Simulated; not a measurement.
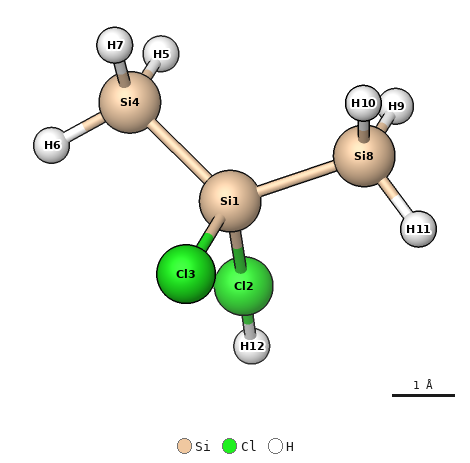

Fig. 1: The starting structure (ball-and-stick view, seen at a tilt; atoms are numbered from 1 in the order of the input).

# Run report: Si3H7Cl2, molecular dynamics (part 1 of 3)

System: Si3H7Cl2, multiplicity 2.
Method: UKS PBE0/6-31G*.

It belongs to a series of runs on one base structure; here: dynamics from the highest image of the converged band. Figures and captions count atoms from 1; the log counts them from 0 in places.

## Input
```yaml
crystal:
  periodic: [false, false, false]
  atoms:
    - { symbol: Si, position_ang: [-0.033823, 0.028216, -0.088469] }
    - { symbol: Cl, position_ang: [0.032956, -0.100815, 2.236082] }
    - { symbol: Cl, position_ang: [1.929399, 0.15916, -0.764778] }
    - { symbol: Si, position_ang: [-1.152009, 2.022711, -0.588698] }
    - { symbol: H, position_ang: [-2.530818, 1.933134, -0.032926] }
    - { symbol: H, position_ang: [-0.425289, 3.159917, 0.036479] }
    - { symbol: H, position_ang: [-1.227388, 2.225379, -2.063221] }
    - { symbol: Si, position_ang: [-0.962537, -1.992681, -0.817568] }
    - { symbol: H, position_ang: [-2.349701, -2.084859, -0.283307] }
    - { symbol: H, position_ang: [-1.003305, -2.042448, -2.306435] }
    - { symbol: H, position_ang: [-0.143571, -3.121671, -0.300898] }
    - { symbol: H, position_ang: [0.131485, -0.185942, 3.805838] }
magnetization:
  spin_polarized: true
  initial_magnetization: 1
basis:
  gaussian: { orbitals: "6-31G*" }
hamiltonian:
  xc: pbe0
md:
  timestep: 0.5
  n_steps: 200
  ensemble: nve
  temperature: 100.0
  initial_velocities: maxwell_boltzmann
  seed: 8798
```

Run on 4 threads of Arm Neoverse V1, 24 GiB of memory available, shared host.

Command:
```bash
dft run input.yaml --threads 4 --pin off --max-ram 5120MiB --backend cpu --events-out ev --progress --plain --runs-dir out
```

## The program's output
```
Engine: dft, aarch64-unknown-linux-gnu
Functional definition: PBE0
  parameter a = 0.25
  parameter kappa = 0.804
  parameter beta = 0.06672455060314922
  exchange = (1 - a)*pbe_x(kappa = kappa, mu = beta*pi^2/3) + a*exact_x
  correlation = pbe_c(beta = beta)
1130 factors; integrals over basis functions are off by at most 7.9e-4 eV
mean field evaluation 1: about -48770.0535 eV, gradient 9.1e0 eV
mean field evaluation 2: about -48770.4803 eV, gradient 7.2e0 eV
mean field evaluation 4: about -48770.8493 eV, gradient 8.1e-1 eV
mean field evaluation 8: about -48770.8830 eV, gradient 4.3e-2 eV
mean field evaluation 16: about -48770.8831 eV, gradient 2.5e-5 eV
mean field -48770.88306566 eV, -1792.2968945710 hartree, gradient 2.5e-5 eV, S^2 0.764061; 0 other end points of the search recorded, 0 dependent functions left out
the calculation of the forces begins
reference -48770.88310187 eV, -1792.2968959017 hartree; 42, 41 occupied and 67, 68 virtual orbitals, 1130 factors
md step     0: t =     0.00 fs  T =   100.0 K  F+E_penalty+E_count = -48770.88306566 eV  E_kin = 0.129260 eV  conserved = -48770.75380566 eV  (29 SCF iters)
these checks for a lower state are left out or cut short: starts, cluster_reference, orbital_swaps, neighbouring_geometries, increment
1130 factors; integrals over basis functions are off by at most 7.9e-4 eV
mean field -48770.88178032 eV, -1792.2968473357 hartree, gradient 2.0e-5 eV, S^2 0.764122; 0 other end points of the search recorded, 0 dependent functions left out
the calculation of the forces begins
reference -48770.88181652 eV, -1792.2968486661 hartree; 42, 41 occupied and 67, 68 virtual orbitals, 1130 factors
md step     1: t =     0.50 fs  T =    99.0 K  F+E_penalty+E_count = -48770.88178032 eV  E_kin = 0.127985 eV  conserved = -48770.75379532 eV  (26 SCF iters)
[... from here on the SCF iterations and repeated set-up lines of each step are left out, up to the last step ...]
md step     2: t =     1.00 fs  T =    96.2 K  F+E_penalty+E_count = -48770.87807419 eV  E_kin = 0.124316 eV  conserved = -48770.75375799 eV  (26 SCF iters)
md step     3: t =     1.50 fs  T =    91.9 K  F+E_penalty+E_count = -48770.87254986 eV  E_kin = 0.118850 eV  conserved = -48770.75369971 eV  (26 SCF iters)
md step     4: t =     2.00 fs  T =    87.0 K  F+E_penalty+E_count = -48770.86613789 eV  E_kin = 0.112507 eV  conserved = -48770.75363076 eV  (26 SCF iters)
md step     5: t =     2.50 fs  T =    82.3 K  F+E_penalty+E_count = -48770.85993027 eV  E_kin = 0.106365 eV  conserved = -48770.75356493 eV  (26 SCF iters)
md step     6: t =     3.00 fs  T =    78.5 K  F+E_penalty+E_count = -48770.85496503 eV  E_kin = 0.101449 eV  conserved = -48770.75351570 eV  (26 SCF iters)
md step     7: t =     3.50 fs  T =    76.2 K  F+E_penalty+E_count = -48770.85201283 eV  E_kin = 0.098519 eV  conserved = -48770.75349401 eV  (26 SCF iters)
md step     8: t =     4.00 fs  T =    75.7 K  F+E_penalty+E_count = -48770.85141239 eV  E_kin = 0.097909 eV  conserved = -48770.75350375 eV  (26 SCF iters)
md step     9: t =     4.50 fs  T =    76.9 K  F+E_penalty+E_count = -48770.85300425 eV  E_kin = 0.099461 eV  conserved = -48770.75354296 eV  (26 SCF iters)
md step    10: t =     5.00 fs  T =    79.4 K  F+E_penalty+E_count = -48770.85617156 eV  E_kin = 0.102570 eV  conserved = -48770.75360187 eV  (26 SCF iters)
md step    11: t =     5.50 fs  T =    82.3 K  F+E_penalty+E_count = -48770.85998561 eV  E_kin = 0.106318 eV  conserved = -48770.75366738 eV  (27 SCF iters)
md step    12: t =     6.00 fs  T =    84.9 K  F+E_penalty+E_count = -48770.86341044 eV  E_kin = 0.109685 eV  conserved = -48770.75372558 eV  (27 SCF iters)
md step    13: t =     6.50 fs  T =    86.5 K  F+E_penalty+E_count = -48770.86551948 eV  E_kin = 0.111754 eV  conserved = -48770.75376517 eV  (26 SCF iters)
md step    14: t =     7.00 fs  T =    86.6 K  F+E_penalty+E_count = -48770.86567422 eV  E_kin = 0.111895 eV  conserved = -48770.75377943 eV  (27 SCF iters)
md step    15: t =     7.50 fs  T =    85.0 K  F+E_penalty+E_count = -48770.86363286 eV  E_kin = 0.109866 eV  conserved = -48770.75376693 eV  (27 SCF iters)
md step    16: t =     8.00 fs  T =    81.9 K  F+E_penalty+E_count = -48770.85957631 eV  E_kin = 0.105845 eV  conserved = -48770.75373111 eV  (27 SCF iters)
md step    17: t =     8.50 fs  T =    77.7 K  F+E_penalty+E_count = -48770.85405763 eV  E_kin = 0.100379 eV  conserved = -48770.75367895 eV  (27 SCF iters)
md step    18: t =     9.00 fs  T =    72.9 K  F+E_penalty+E_count = -48770.84789390 eV  E_kin = 0.094275 eV  conserved = -48770.75361922 eV  (27 SCF iters)
md step    19: t =     9.50 fs  T =    68.4 K  F+E_penalty+E_count = -48770.84202589 eV  E_kin = 0.088464 eV  conserved = -48770.75356139 eV  (27 SCF iters)
md step    20: t =    10.00 fs  T =    64.9 K  F+E_penalty+E_count = -48770.83736820 eV  E_kin = 0.083855 eV  conserved = -48770.75351337 eV  (27 SCF iters)
md step    21: t =    10.50 fs  T =    62.8 K  F+E_penalty+E_count = -48770.83467557 eV  E_kin = 0.081193 eV  conserved = -48770.75348287 eV  (31 SCF iters)
md step    22: t =    11.00 fs  T =    62.6 K  F+E_penalty+E_count = -48770.83443289 eV  E_kin = 0.080960 eV  conserved = -48770.75347338 eV  (27 SCF iters)
md step    23: t =    11.50 fs  T =    64.4 K  F+E_penalty+E_count = -48770.83679143 eV  E_kin = 0.083305 eV  conserved = -48770.75348633 eV  (27 SCF iters)
md step    24: t =    12.00 fs  T =    68.1 K  F+E_penalty+E_count = -48770.84154836 eV  E_kin = 0.088028 eV  conserved = -48770.75351995 eV  (27 SCF iters)
md step    25: t =    12.50 fs  T =    73.2 K  F+E_penalty+E_count = -48770.84817580 eV  E_kin = 0.094606 eV  conserved = -48770.75356941 eV  (27 SCF iters)
md step    26: t =    13.00 fs  T =    79.1 K  F+E_penalty+E_count = -48770.85589631 eV  E_kin = 0.102268 eV  conserved = -48770.75362788 eV  (28 SCF iters)
md step    27: t =    13.50 fs  T =    85.2 K  F+E_penalty+E_count = -48770.86379509 eV  E_kin = 0.110108 eV  conserved = -48770.75368671 eV  (28 SCF iters)
md step    28: t =    14.00 fs  T =    90.7 K  F+E_penalty+E_count = -48770.87095840 eV  E_kin = 0.117221 eV  conserved = -48770.75373734 eV  (28 SCF iters)
md step    29: t =    14.50 fs  T =    95.0 K  F+E_penalty+E_count = -48770.87661584 eV  E_kin = 0.122845 eV  conserved = -48770.75377104 eV  (28 SCF iters)
md step    30: t =    15.00 fs  T =    97.9 K  F+E_penalty+E_count = -48770.88027042 eV  E_kin = 0.126487 eV  conserved = -48770.75378324 eV  (28 SCF iters)
md step    31: t =    15.50 fs  T =    99.0 K  F+E_penalty+E_count = -48770.88178067 eV  E_kin = 0.128009 eV  conserved = -48770.75377166 eV  (28 SCF iters)
md step    32: t =    16.00 fs  T =    98.8 K  F+E_penalty+E_count = -48770.88138540 eV  E_kin = 0.127645 eV  conserved = -48770.75373998 eV  (28 SCF iters)
md step    33: t =    16.50 fs  T =    97.4 K  F+E_penalty+E_count = -48770.87964801 eV  E_kin = 0.125952 eV  conserved = -48770.75369596 eV  (28 SCF iters)
md step    34: t =    17.00 fs  T =    95.7 K  F+E_penalty+E_count = -48770.87733157 eV  E_kin = 0.123681 eV  conserved = -48770.75365099 eV  (28 SCF iters)
md step    35: t =    17.50 fs  T =    94.1 K  F+E_penalty+E_count = -48770.87522469 eV  E_kin = 0.121608 eV  conserved = -48770.75361623 eV  (28 SCF iters)
md step    36: t =    18.00 fs  T =    93.1 K  F+E_penalty+E_count = -48770.87396512 eV  E_kin = 0.120365 eV  conserved = -48770.75359978 eV  (28 SCF iters)
md step    37: t =    18.50 fs  T =    93.1 K  F+E_penalty+E_count = -48770.87391004 eV  E_kin = 0.120306 eV  conserved = -48770.75360404 eV  (28 SCF iters)
md step    38: t =    19.00 fs  T =    94.0 K  F+E_penalty+E_count = -48770.87509424 eV  E_kin = 0.121470 eV  conserved = -48770.75362470 eV  (28 SCF iters)
md step    39: t =    19.50 fs  T =    95.7 K  F+E_penalty+E_count = -48770.87729014 eV  E_kin = 0.123638 eV  conserved = -48770.75365239 eV  (28 SCF iters)
md step    40: t =    20.00 fs  T =    97.8 K  F+E_penalty+E_count = -48770.88014459 eV  E_kin = 0.126468 eV  conserved = -48770.75367630 eV  (28 SCF iters)
md step    41: t =    20.50 fs  T =   100.3 K  F+E_penalty+E_count = -48770.88333786 eV  E_kin = 0.129649 eV  conserved = -48770.75368929 eV  (28 SCF iters)
md step    42: t =    21.00 fs  T =   102.9 K  F+E_penalty+E_count = -48770.88669627 eV  E_kin = 0.133007 eV  conserved = -48770.75368928 eV  (28 SCF iters)
md step    43: t =    21.50 fs  T =   105.6 K  F+E_penalty+E_count = -48770.89022092 eV  E_kin = 0.136540 eV  conserved = -48770.75368097 eV  (27 SCF iters)
md step    44: t =    22.00 fs  T =   108.6 K  F+E_penalty+E_count = -48770.89402690 eV  E_kin = 0.140355 eV  conserved = -48770.75367187 eV  (29 SCF iters)
md step    45: t =    22.50 fs  T =   111.8 K  F+E_penalty+E_count = -48770.89823920 eV  E_kin = 0.144572 eV  conserved = -48770.75366754 eV  (27 SCF iters)
md step    46: t =    23.00 fs  T =   115.5 K  F+E_penalty+E_count = -48770.90290857 eV  E_kin = 0.149239 eV  conserved = -48770.75366984 eV  (27 SCF iters)
md step    47: t =    23.50 fs  T =   119.4 K  F+E_penalty+E_count = -48770.90798669 eV  E_kin = 0.154311 eV  conserved = -48770.75367601 eV  (26 SCF iters)
md step    48: t =    24.00 fs  T =   123.5 K  F+E_penalty+E_count = -48770.91336544 eV  E_kin = 0.159685 eV  conserved = -48770.75368085 eV  (27 SCF iters)
md step    49: t =    24.50 fs  T =   127.9 K  F+E_penalty+E_count = -48770.91894690 eV  E_kin = 0.165266 eV  conserved = -48770.75368093 eV  (27 SCF iters)
md step    50: t =    25.00 fs  T =   132.3 K  F+E_penalty+E_count = -48770.92469516 eV  E_kin = 0.171019 eV  conserved = -48770.75367641 eV  (27 SCF iters)
md step    51: t =    25.50 fs  T =   136.9 K  F+E_penalty+E_count = -48770.93064013 eV  E_kin = 0.176970 eV  conserved = -48770.75366990 eV  (27 SCF iters)
md step    52: t =    26.00 fs  T =   141.7 K  F+E_penalty+E_count = -48770.93683557 eV  E_kin = 0.183169 eV  conserved = -48770.75366623 eV  (27 SCF iters)
md step    53: t =    26.50 fs  T =   146.7 K  F+E_penalty+E_count = -48770.94328955 eV  E_kin = 0.189620 eV  conserved = -48770.75366999 eV  (27 SCF iters)
md step    54: t =    27.00 fs  T =   151.8 K  F+E_penalty+E_count = -48770.94990099 eV  E_kin = 0.196218 eV  conserved = -48770.75368274 eV  (27 SCF iters)
md step    55: t =    27.50 fs  T =   156.8 K  F+E_penalty+E_count = -48770.95643356 eV  E_kin = 0.202730 eV  conserved = -48770.75370359 eV  (27 SCF iters)
md step    56: t =    28.00 fs  T =   161.5 K  F+E_penalty+E_count = -48770.96253705 eV  E_kin = 0.208809 eV  conserved = -48770.75372795 eV  (27 SCF iters)
md step    57: t =    28.50 fs  T =   165.6 K  F+E_penalty+E_count = -48770.96782060 eV  E_kin = 0.214072 eV  conserved = -48770.75374863 eV  (27 SCF iters)
md step    58: t =    29.00 fs  T =   168.8 K  F+E_penalty+E_count = -48770.97196290 eV  E_kin = 0.218205 eV  conserved = -48770.75375798 eV  (27 SCF iters)
md step    59: t =    29.50 fs  T =   171.0 K  F+E_penalty+E_count = -48770.97483336 eV  E_kin = 0.221084 eV  conserved = -48770.75374949 eV  (27 SCF iters)
md step    60: t =    30.00 fs  T =   172.4 K  F+E_penalty+E_count = -48770.97659374 eV  E_kin = 0.222875 eV  conserved = -48770.75371885 eV  (27 SCF iters)
md step    61: t =    30.50 fs  T =   173.4 K  F+E_penalty+E_count = -48770.97775073 eV  E_kin = 0.224083 eV  conserved = -48770.75366801 eV  (27 SCF iters)
md step    62: t =    31.00 fs  T =   174.5 K  F+E_penalty+E_count = -48770.97912558 eV  E_kin = 0.225521 eV  conserved = -48770.75360450 eV  (28 SCF iters)
md step    63: t =    31.50 fs  T =   176.5 K  F+E_penalty+E_count = -48770.98173260 eV  E_kin = 0.228191 eV  conserved = -48770.75354164 eV  (28 SCF iters)
md step    64: t =    32.00 fs  T =   180.3 K  F+E_penalty+E_count = -48770.98657174 eV  E_kin = 0.233075 eV  conserved = -48770.75349642 eV  (28 SCF iters)
md step    65: t =    32.50 fs  T =   186.4 K  F+E_penalty+E_count = -48770.99436880 eV  E_kin = 0.240883 eV  conserved = -48770.75348547 eV  (28 SCF iters)
md step    66: t =    33.00 fs  T =   194.8 K  F+E_penalty+E_count = -48771.00532163 eV  E_kin = 0.251801 eV  conserved = -48770.75352097 eV  (30 SCF iters)
md step    67: t =    33.50 fs  T =   205.3 K  F+E_penalty+E_count = -48771.01892136 eV  E_kin = 0.265316 eV  conserved = -48770.75360583 eV  (27 SCF iters)
md step    68: t =    34.00 fs  T =   216.8 K  F+E_penalty+E_count = -48771.03391827 eV  E_kin = 0.280188 eV  conserved = -48770.75373049 eV  (27 SCF iters)
md step    69: t =    34.50 fs  T =   227.9 K  F+E_penalty+E_count = -48771.04847936 eV  E_kin = 0.294608 eV  conserved = -48770.75387182 eV  (27 SCF iters)
md step    70: t =    35.00 fs  T =   237.2 K  F+E_penalty+E_count = -48771.06054919 eV  E_kin = 0.306552 eV  conserved = -48770.75399729 eV  (27 SCF iters)
md step    71: t =    35.50 fs  T =   243.1 K  F+E_penalty+E_count = -48771.06836173 eV  E_kin = 0.314293 eV  conserved = -48770.75406865 eV  (27 SCF iters)
md step    72: t =    36.00 fs  T =   245.2 K  F+E_penalty+E_count = -48771.07100200 eV  E_kin = 0.316945 eV  conserved = -48770.75405741 eV  (26 SCF iters)
md step    73: t =    36.50 fs  T =   243.6 K  F+E_penalty+E_count = -48771.06882557 eV  E_kin = 0.314869 eV  conserved = -48770.75395642 eV  (27 SCF iters)
md step    74: t =    37.00 fs  T =   239.6 K  F+E_penalty+E_count = -48771.06353932 eV  E_kin = 0.309750 eV  conserved = -48770.75378980 eV  (27 SCF iters)
md step    75: t =    37.50 fs  T =   235.3 K  F+E_penalty+E_count = -48771.05780744 eV  E_kin = 0.304196 eV  conserved = -48770.75361128 eV  (28 SCF iters)
md step    76: t =    38.00 fs  T =   232.8 K  F+E_penalty+E_count = -48771.05443312 eV  E_kin = 0.300950 eV  conserved = -48770.75348277 eV  (27 SCF iters)
md step    77: t =    38.50 fs  T =   233.6 K  F+E_penalty+E_count = -48771.05541878 eV  E_kin = 0.301972 eV  conserved = -48770.75344723 eV  (27 SCF iters)
md step    78: t =    39.00 fs  T =   238.1 K  F+E_penalty+E_count = -48771.06132223 eV  E_kin = 0.307814 eV  conserved = -48770.75350785 eV  (27 SCF iters)
md step    79: t =    39.50 fs  T =   245.7 K  F+E_penalty+E_count = -48771.07120856 eV  E_kin = 0.317580 eV  conserved = -48770.75362888 eV  (27 SCF iters)
md step    80: t =    40.00 fs  T =   254.8 K  F+E_penalty+E_count = -48771.08317578 eV  E_kin = 0.329416 eV  conserved = -48770.75375947 eV  (27 SCF iters)
md step    81: t =    40.50 fs  T =   264.0 K  F+E_penalty+E_count = -48771.09512987 eV  E_kin = 0.341273 eV  conserved = -48770.75385715 eV  (27 SCF iters)
md step    82: t =    41.00 fs  T =   272.0 K  F+E_penalty+E_count = -48771.10543756 eV  E_kin = 0.351534 eV  conserved = -48770.75390378 eV  (27 SCF iters)
md step    83: t =    41.50 fs  T =   278.0 K  F+E_penalty+E_count = -48771.11323310 eV  E_kin = 0.359329 eV  conserved = -48770.75390382 eV  (27 SCF iters)
md step    84: t =    42.00 fs  T =   282.0 K  F+E_penalty+E_count = -48771.11838596 eV  E_kin = 0.364514 eV  conserved = -48770.75387222 eV  (27 SCF iters)
md step    85: t =    42.50 fs  T =   284.3 K  F+E_penalty+E_count = -48771.12128021 eV  E_kin = 0.367453 eV  conserved = -48770.75382690 eV  (27 SCF iters)
md step    86: t =    43.00 fs  T =   285.3 K  F+E_penalty+E_count = -48771.12255610 eV  E_kin = 0.368776 eV  conserved = -48770.75378013 eV  (27 SCF iters)
md step    87: t =    43.50 fs  T =   285.6 K  F+E_penalty+E_count = -48771.12292340 eV  E_kin = 0.369187 eV  conserved = -48770.75373654 eV  (27 SCF iters)
md step    88: t =    44.00 fs  T =   285.8 K  F+E_penalty+E_count = -48771.12307460 eV  E_kin = 0.369379 eV  conserved = -48770.75369601 eV  (27 SCF iters)
```

Time and hardware: the PBE0/6-31G* dynamics run behind this (12 atoms in its input) needed 13 min of wall time on 4 threads of Arm Neoverse V1. The machine was shared, so the time is rough. The program was a development build.
